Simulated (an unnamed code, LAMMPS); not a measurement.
# Aqueous K+ and SO4 2-, 3.7 mol of salt per kg of water at 280 K (156 atoms): cheaper and dearer calculations compared, part 2 of 4

Aim: see how far forces, energy, pressure and gap of aqueous K+ and SO4 2-, 3.7 mol of salt per kg of water at 280 K (156 atoms) move when the settings change, and what each change costs. A setting counts as converged where the r.m.s. difference of forces stays under 1 % of the r.m.s. force.

unnamed code; Kohn-Sham DFT, PBE+D3(BJ), PAW (set soft_2), plane waves.

The cell: 57 O, 3 S, 90 H and 6 K. The network of contacts between molecules at the start is that of the classical potential that made the cell. The concentration wasn't checked against solubility and may exceed it. The density was typed from a rule of thumb and may lie off the real one at this temperature. Only the Γ point is sampled in the main run, in a cell whose shortest periodic width is 12 Å.

So far. Step 4 (K-mesh 2×2×2): Forces differ from the reference by 0.77 meV/Å r.m.s., 0.10 % of their size, well within a tolerance of 1 %; the energy by -0.26 meV/atom. It took 2.2 min and 9 cycles; the reference's time can't be set against it, since the two runs asked for unlike analyses.

### Step 5. Functional r2SCAN+D3(BJ) (500 eV)

The meta-GGA r2SCAN uses the kinetic energy density as well as the density and its gradient. Besides, the parameters of the dispersion term change with the functional and the cutoff goes from 420 to 500 eV.

This step: Kohn-Sham DFT, r2SCAN+D3(BJ), PAW (set soft_2), plane waves (unnamed code).

Contents of input.yaml:

```yaml
crystal:
  lattice:
    - [11.51024, 0.0, 0.0]
    - [0.0, 11.51024, 0.0]
    - [0.0, 0.0, 11.51024]
  atoms:
    [... the 156 atom lines of step 3 ...]
kpoints:
  mp_grid: { grid: [1, 1, 1] }
hamiltonian:
  xc: r2scan
  dispersion: d3bj
scf:
  occupations: { method: fixed }
output:
  forces: true
  stress: true
  populations: true
  dos:
    method: { smearing: { sigma: 0.1 } }
    de: 0.1
    projected: { site_lists: { H: [H], K: [K], O: [O], S: [S] } }
  eigenvalues: true
```

Started as:

```console
dft run input.yaml --threads 8 --pin off --max-ram 15872MiB --backend cpu --events-out ev --progress --plain --runs-dir out
```

Numbers of over 12 decimals in the logs are rounded to 6 here.

Log:

```text
Warning: the engine holds no damping parameters fitted to this dispersion correction and functional, so the run takes those fitted to r2scan beside the three-body term, which d3bj leaves out (hamiltonian.dispersion, under Limitations)
[...]
Crystal: 156 atoms, lattice volume = 1524.941 Å³
Basis set: ecut = 500 eV, 38641 PW (Γ), exchange–correlation on 360×360×360 points (64 copies of the dense FFT grid, shifted against one another)
Bands: 408, of which v1, the nominal top of the filled ones, is band 252 counted from 1 (251 counted from 0)
Symmetry: 1 space group operations
[...]
k-points: 1
[...]
SCF iter   1: F=—  HF=-45843.232473 eV  |F-HF|=—  |Δ(HF+E_count)|=         —  Δρ=6.57e-3  dr2=6.07e-1  dr2_τ=8.07e0  ethr=1.77e-3  ⟨swp⟩=5.0  Hψ=1590  notcnv=0  defer=154
[...]
SCF iter   8: F=—  HF=-45841.675697 eV  |F-HF|=—  |Δ(HF+E_count)|=   3.50e-6  Δρ=8.54e-6  dr2=8.68e-7  dr2_τ=1.31e-7  ethr=5.83e-10  ⟨swp⟩=2.0  Hψ=505  notcnv=0  defer=149
SCF iter   9: F=-45841.675697 eV  HF=-45841.675697 eV  |F-HF|=7.84e-8  |Δ(HF+E_count)|=   2.03e-7  Δρ=1.54e-6  dr2=3.63e-8  dr2_τ=3.35e-9  ethr=1.98e-11  ⟨swp⟩=16.0  Hψ=3300  notcnv=0
SCF 1 converged in 9 iterations: F = -45841.675697 eV  dr2 = 3.63e-8
[...]
SCF converged after 9 iterations
Free energy (F): -45841.675697 eV
[...]
Internal energy: -45841.675697 eV  (E = F + TS)
E sigma→0 (E₀):  -45841.675697 eV
Fermi energy:    -0.954246 eV
[...]
Σ components = -45841.675697   (vs F -45841.675697, Δ=0.00e0)
--- Forces (eV/Å), atoms counted from 1 ---
  atom   1  O      0.39069992     0.19221697    -0.58041550
  atom   2  S      0.31812317     1.42260978    -1.56424093
  atom   3  O     -2.12141547     0.69564177     1.01279332
  atom   4  O      0.10403959    -2.06068547     0.71851442
[...]
atom 156  K      0.34330866    -0.17368829    -0.86611961
  max |Σ_I F_I| component: 1.51e-4 eV/Å
--- Stress (GPa, compression-positive) ---
       -1.307368      -0.183135      -0.100880
       -0.183133      -0.852489      -0.337047
       -0.100881      -0.337045      -0.665538
  P = ⅓ Tr σ = -0.9418 GPa (-9.418 kbar)
--- Band table (eV) ---
[...]
--- Löwdin populations: 156 sites ---
  site symbol       q [e]
     0      O      6.8168
     1      S      3.3848
     2      O      6.8356
[...]
155      K      8.1392
  spilling = 0.011393 (of n_electrons = 504.000000)
```

Run time: 35 s. Hardware: 8 threads of Arm Neoverse V1, shared host; peak memory 4.5 GiB.

Notices of the run: dispersion damping borrowed.

Forces differ from the reference by 272 meV/Å r.m.s., 36 % of their size; the pressure by -2.4 GPa and the gap by +0.60 eV. It took 35 s and 9 cycles; the reference's time can't be set against it, since the two runs asked for unlike analyses.

### Step 6. Charge -1 (smearing 0.025 eV, spin polarised)

One electron is added with the atoms held, which probes the frontier levels; spin is allowed. Besides, the occupations change to fermi-dirac smearing of 0.025 eV.

This step: Kohn-Sham DFT, PBE+D3(BJ), PAW (set soft_2), plane waves (unnamed code).

input.yaml, the sections that differ from step 5:

```yaml
total_charge: -1
hamiltonian:
  xc: pbe
  dispersion: d3bj
scf:
  occupations: { method: fermi_dirac, width: 0.025 }
  lower_state_search: "off"
output:
  forces: true
  stress: true
  populations: intrinsic
  dos:
    method: { smearing: { sigma: 0.1 } }
    de: 0.1
    projected: { site_lists: { H: [H], K: [K], O: [O], S: [S] } }
  eigenvalues: true
  write_density: true
  write_potential: true
  volumetric_format: npy
magnetization:
  spin_polarized: true
# crystal, kpoints: as in step 5
```

Log:

```text
[...]
Crystal: 156 atoms, lattice volume = 1524.941 Å³
Basis set: ecut = 420 eV, 29711 PW (Γ), exchange–correlation on 160×160×160 points (8 copies of the dense FFT grid, shifted against one another)
Bands: 409, of which v1, the nominal top of the filled ones, is band 253 counted from 1 (252 counted from 0)
Symmetry: 1 space group operations
[...]
k-points: 1
[...]
SCF iter   1: F=—  HF=-45787.730720 eV  |F-HF|=—  |Δ(HF+E_count)|=         —  Δρ=5.12e-2 (↑5.12e-2 ↓5.12e-2)  dr2=1.68e2  dr2_m=0.00e0  M=0.000 μB ∫|m|=0.000 μB  β_m=0.30  ethr=3.10e-3  ⟨swp⟩=6.0  Hψ=1956  notcnv=0  defer=122
[...]
spin=Collinear: Resta preconditioning applied to the charge; magnetization (m = ρ↑ − ρ↓) channel mixes plain (no charge-response kernel on spin).
SCF iter   2: F=—  HF=-45748.802262 eV  |F-HF|=—  |Δ(HF+E_count)|=    3.89e1  Δρ=2.71e-2 (↑2.71e-2 ↓2.71e-2)  dr2=5.01e1  dr2_m=0.00e0  M=0.000 μB ∫|m|=0.000 μB  β_m=0.44  ethr=3.10e-3  ⟨swp⟩=3.0  Hψ=734  notcnv=0  defer=151
SCF iter   3: F=—  HF=-45734.133670 eV  |F-HF|=—  |Δ(HF+E_count)|=    1.47e1  Δρ=1.07e-2 (↑1.07e-2 ↓1.07e-2)  dr2=6.01e0  dr2_m=0.00e0  M=0.000 μB ∫|m|=0.000 μB  β_m=0.61  ethr=3.10e-3  ⟨swp⟩=3.0  Hψ=736  notcnv=0  defer=150
[...]
SCF iter  13: F=—  HF=-45732.560762 eV  |F-HF|=—  |Δ(HF+E_count)|=   8.73e-7  Δρ=2.31e-6 (↑2.31e-6 ↓2.31e-6)  dr2=2.51e-7  dr2_m=0.00e0  M=0.000 μB ∫|m|=0.000 μB  β_m=0.71  ethr=1.74e-10  ⟨swp⟩=3.0  Hψ=503  notcnv=0  defer=150
SCF iter  14: F=-45732.560762 eV  HF=-45732.560762 eV  |F-HF|=1.30e-8  |Δ(HF+E_count)|=   1.26e-8  Δρ=4.68e-7 (↑4.68e-7 ↓4.68e-7)  dr2=1.37e-8  dr2_m=0.00e0  M=0.000 μB ∫|m|=0.000 μB  ethr=1.98e-11  ⟨swp⟩=20.0  Hψ=3604  notcnv=0
SCF 1 converged in 14 iterations: F = -45732.560762 eV  dr2 = 1.37e-8
[...]
SCF converged after 14 iterations
Magnetization: 0.0000 μB (252.5000 up, 252.5000 down)
Absolute magnetization: 0.0000 μB (∫|ρ↑−ρ↓|)
[...]
Per-site moments (μB) at R_I (Å): [(0.0, 0.599653), (0.0, 0.589292), (0.0, 0.589292), (0.0, 0.594784), (0.0, 0.595470), (0.0, 0.594799), (0.0, 0.585908), (0.0, 0.585908), [...]
Free energy (F): -45732.560762 eV
[...]
Internal energy: -45732.526104 eV  (E = F + TS)
E sigma→0 (E₀):  -45732.543433 eV
Entropy (-TS):   -0.034657 eV (-0.222 meV/atom)
Fermi energy:    3.868659 eV
[...]
Σ components = -45732.560762   (vs F -45732.560762, Δ=0.00e0)
--- Forces (eV/Å), atoms counted from 1 ---
  atom   1  O      0.49052088     0.43121587    -1.28195492
  atom   2  S      0.21536507     1.49213204    -1.49284771
  atom   3  O     -2.83149684     0.73390735     1.19190093
  atom   4  O      0.38957629    -2.88902841     0.67544059
[...]
atom 156  K      0.36237234    -0.13582404    -0.90749486
  max |Σ_I F_I| component: 6.40e-5 eV/Å
--- Stress (GPa, compression-positive) ---
        1.382751      -0.058446      -0.071803
       -0.058446       1.621970      -0.284236
       -0.071803      -0.284236       1.913175
  P = ⅓ Tr σ = 1.6393 GPa (16.393 kbar)
--- Band table (eV) ---
[...]
--- intrinsic populations: 156 sites ---
  site symbol       q [e]    m [muB]
     0      O      6.9350     0.0000
     1      S      3.4837     0.0000
     2      O      6.9669     0.0000
[...]
155      K      8.1878     0.0000
  spilling = 0.000000 (of n_electrons = 505.000000)
```

Run time: 21 s. Hardware: 8 threads; peak memory 3.2 GiB.

The program notes that spin was on with no starting moments.

Keys that differ from the reference: magnetization.spin_polarized = true, scf.lower_state_search = "off", scf.occupations.method = "fermi_dirac", scf.occupations.width = 0.025 and total_charge = -1.

Forces differ from the reference by 43 meV/Å r.m.s., 5.7 % of their size. It took 1.4 times the reference's time (shared host, so rough). The charged cell sits on a uniform background, and 2 levels, counted over both spins, are partly filled, with a moment of 0.00 μB; smearing, self-interaction or a start without moments can each leave the charge so.

The run gave:

```yaml
free_energy: -45732.5608 eV
free_energy_per_atom: -293.1574 eV/atom
scf_cycles: 14
pressure: 1.639 GPa
r_m_s_force_component: 0.7412 eV/Å
longest_force: 5.742 eV/Å
fermi_energy: 3.869 eV
levels_partly_filled_by_over_2_per_cent: 2
```

Length of the force by element and coordination:

```
element  coordination  atoms  mean length of the force (eV/Å)  spread  least   most
      H           all     90                            0.905   0.289  0.147   1.48
      K           all      6                            0.717   0.280  0.365   1.07
      K             7      3                            0.592   0.280  0.365  0.987
      K             8      1                            0.554       0  0.554  0.554
      K             9      2                            0.986  0.0865    0.9   1.07
      O           all     57                             1.18    1.20  0.193   5.74
      O             1      4                             3.81   0.700   2.62   4.39
      O             2     19                             1.30    1.34  0.193   5.74
      O             3     29                            0.713   0.469  0.280   2.59
      O             4      5                             1.32   0.974  0.520   3.16
      S           all      3                             1.96   0.186   1.70   2.12
```

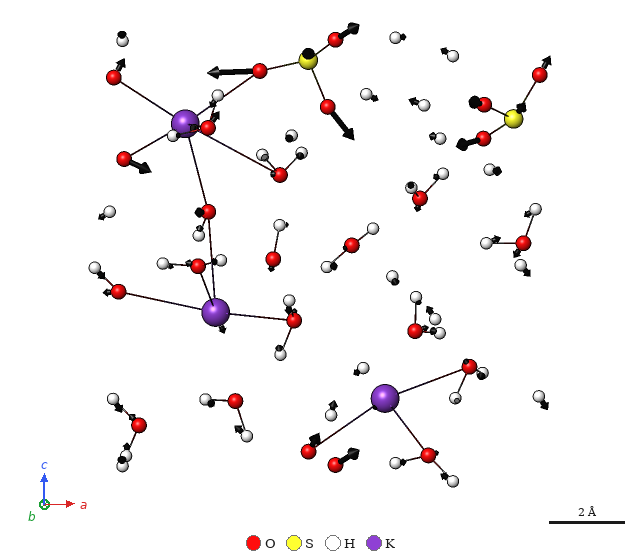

Forces as arrows; the longest in the cell is 5.74 eV/Å. Drawn is a slice 4 Å thick, seen along the normal of the ac plane. Bonds to atoms that aren't drawn are left out.

Intrinsic-atomic-orbital charges by element and coordination:

```
element  coordination  atoms  mean charge (e)  spread   least    most
      H           all     90            0.369  0.0087   0.348   0.387
      K           all      6            0.789   0.016   0.760   0.812
      K             7      3            0.788  0.0214   0.760   0.812
      K             8      1            0.785       0   0.785   0.785
      K             9      2            0.793  0.0072   0.786   0.800
      O           all     57           -0.817  0.0628  -0.978  -0.723
      O             1      4           -0.886  0.0196  -0.910  -0.858
      O             2     19           -0.815  0.0763  -0.978  -0.723
      O             3     29           -0.806   0.047  -0.960  -0.758
      O             4      5           -0.834  0.0698  -0.967  -0.769
      S           all      3             2.53  0.0175    2.52    2.56
```

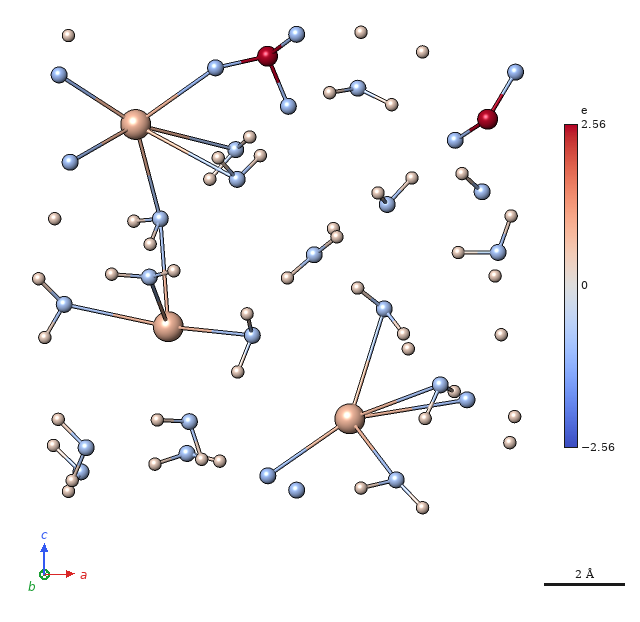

Atoms coloured by intrinsic-atomic-orbital charge. Drawn is a slice 4 Å thick, seen along the normal of the ac plane. Bonds to atoms that aren't drawn are left out.

Density of states as counts of states in windows of 1 eV (from the Fermi level), total and the larger projections:

```
from (eV)  to (eV)  total up  total down   O p   H s  O s
      -14      -13       2.7         2.7   2.5   0.7  1.6
      -13      -12       6.8         6.8   8.7   3.2  0.6
      -12      -11      23.4        23.4  31.7  12.5  1.1
      -11      -10      20.1        20.1  27.7   9.2  1.7
      -10       -9       3.8         3.8   5.2   1.0  0.7
       -9       -8      16.2        16.2  26.3   2.5  2.5
       -8       -7      24.9        24.9  42.3   2.6  3.5
       -7       -6      21.1        21.1  38.2   0.9  1.9
       -6       -5      37.8        37.8  73.9   0.3  0.3
       -5       -4      14.0        14.0  27.6   0.1  0.1
       -4       -1       0.0         0.0   0.0   0.0  0.0
       -1        0       0.4         0.4   0.0   0.3  0.2
        0        1       0.6         0.6   0.0   0.5  0.3
        1        2       5.9         5.9   1.0   5.4  2.0
        2        3      10.2        10.2   1.9   9.1  2.5
        3        4      14.4        14.4   2.7   9.3  2.4
        4        5      24.2        24.2   4.6  10.9  2.3
```

Between -26 and -14 eV lie 145 more states.

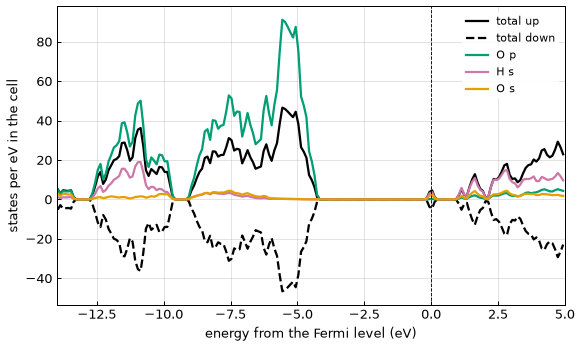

Total and projected density of states, with the broadening of the input. Down spins are drawn downwards.

The levels nearest the highest filled one (over half full), pooled over k-points and spins:

```
level less the highest filled one (eV)  occupation
                                -0.210           1
                                -0.210           1
                               -0.0819           1
                               -0.0819           1
                                     0           1
                                     0           1
                                  4.40         0.5
                                  4.40         0.5
                                  5.54           0
                                  5.54           0
                                  5.86           0
                                  5.86           0
```

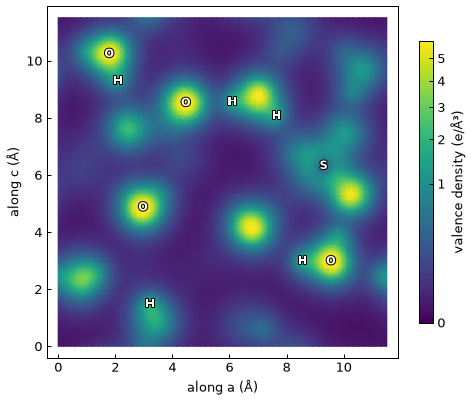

Valence density in the ac plane at fractional y = 0.371, with atoms of S and O and H within 0.2 Å of it. It is the smooth field of the valence electrons, not physical close to the nuclei. The map starts off the cell's origin, so that atoms lie inside it. The colour scale is stretched toward low values.

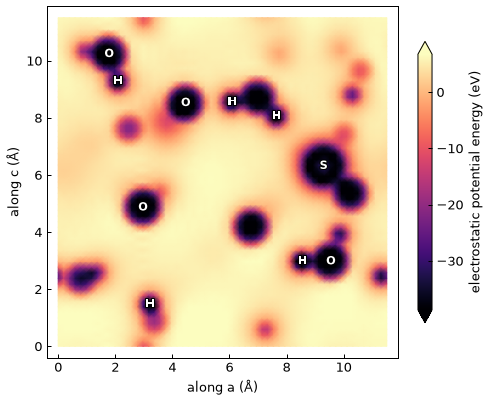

Electrostatic potential energy in the ac plane at fractional y = 0.371, with atoms of S and O and H within 0.2 Å of it. With pseudopotentials it is smooth inside the atoms' cores, unlike the true potential. The map starts off the cell's origin, so that atoms lie inside it.

### Step 7. Functional PBEsol+D3(BJ)

PBEsol restores the gradient expansion of exchange for slowly varying densities and usually gives shorter bonds in solids than PBE. Besides, the parameters of the dispersion term change with the functional.

This step: Kohn-Sham DFT, PBEsol+D3(BJ), PAW (set soft_2), plane waves (unnamed code).

input.yaml, the sections that differ from step 6:

```yaml
hamiltonian:
  xc: pbesol
  dispersion: d3bj
scf:
  occupations: { method: fixed }
output:
  forces: true
  stress: true
  populations: true
  dos:
    method: { smearing: { sigma: 0.1 } }
    de: 0.1
    projected: { site_lists: { H: [H], K: [K], O: [O], S: [S] } }
  eigenvalues: true
# crystal, kpoints: as in step 6
# total_charge: removed
# magnetization: removed
```

Log:

```text
[...]
Crystal: 156 atoms, lattice volume = 1524.941 Å³
Basis set: ecut = 420 eV, 29711 PW (Γ), exchange–correlation on 160×160×160 points (8 copies of the dense FFT grid, shifted against one another)
Bands: 408, of which v1, the nominal top of the filled ones, is band 252 counted from 1 (251 counted from 0)
Symmetry: 1 space group operations
[...]
k-points: 1
[...]
SCF iter   1: F=—  HF=-45160.636196 eV  |F-HF|=—  |Δ(HF+E_count)|=         —  Δρ=7.15e-3  dr2=5.57e-1  ethr=1.77e-3  ⟨swp⟩=4.0  Hψ=1577  notcnv=0  defer=154
[...]
SCF iter   8: F=—  HF=-45160.442547 eV  |F-HF|=—  |Δ(HF+E_count)|=   2.57e-6  Δρ=6.59e-6  dr2=5.65e-7  ethr=7.10e-10  ⟨swp⟩=2.0  Hψ=505  notcnv=0  defer=149
SCF iter   9: F=-45160.442548 eV  HF=-45160.442548 eV  |F-HF|=1.03e-7  |Δ(HF+E_count)|=   5.48e-7  Δρ=1.61e-6  dr2=4.95e-8  ethr=1.98e-11  ⟨swp⟩=19.0  Hψ=2874  notcnv=0
SCF 1 converged in 9 iterations: F = -45160.442548 eV  dr2 = 4.95e-8
[...]
SCF converged after 9 iterations
Free energy (F): -45160.442548 eV
[...]
Internal energy: -45160.442548 eV  (E = F + TS)
E sigma→0 (E₀):  -45160.442548 eV
Fermi energy:    -0.482488 eV
[...]
Σ components = -45160.442548   (vs F -45160.442548, Δ=0.00e0)
--- Forces (eV/Å), atoms counted from 1 ---
  atom   1  O      0.49922886     0.35769425    -1.10939617
  atom   2  S      0.32390648     1.44223166    -1.46473224
  atom   3  O     -2.65253141     0.73099335     1.15946956
  atom   4  O      0.30910535    -2.65248197     0.68163779
[...]
atom 156  K      0.30150012    -0.16709403    -0.76589542
  max |Σ_I F_I| component: 6.34e-5 eV/Å
--- Stress (GPa, compression-positive) ---
        0.285868      -0.082504      -0.063327
       -0.082504       0.507042      -0.296569
       -0.063327      -0.296568       0.901456
  P = ⅓ Tr σ = 0.5648 GPa (5.648 kbar)
--- Band table (eV) ---
[...]
--- Löwdin populations: 156 sites ---
  site symbol       q [e]
     0      O      6.7831
     1      S      3.4537
     2      O      6.8036
[...]
155      K      8.1526
  spilling = 0.011552 (of n_electrons = 504.000000)
```

Wall time 14 s (8 threads); peak memory 2.1 GiB; 1.7 min of CPU time.

Forces differ from the reference by 111 meV/Å r.m.s., 15 % of their size; the pressure by -0.86 GPa and the gap by -0.057 eV.

(Part 2 of 4 ends here.)

[Logs are printed without paths, hosts, clocks, repeated set-up lines and the standing remarks that a program may print on its own settings, such as how far it seeks lower states.]

[Hosts, paths, dates, database ids (printed as entryN), source tags and the programs' standing remarks are cut or masked in the printed files.]
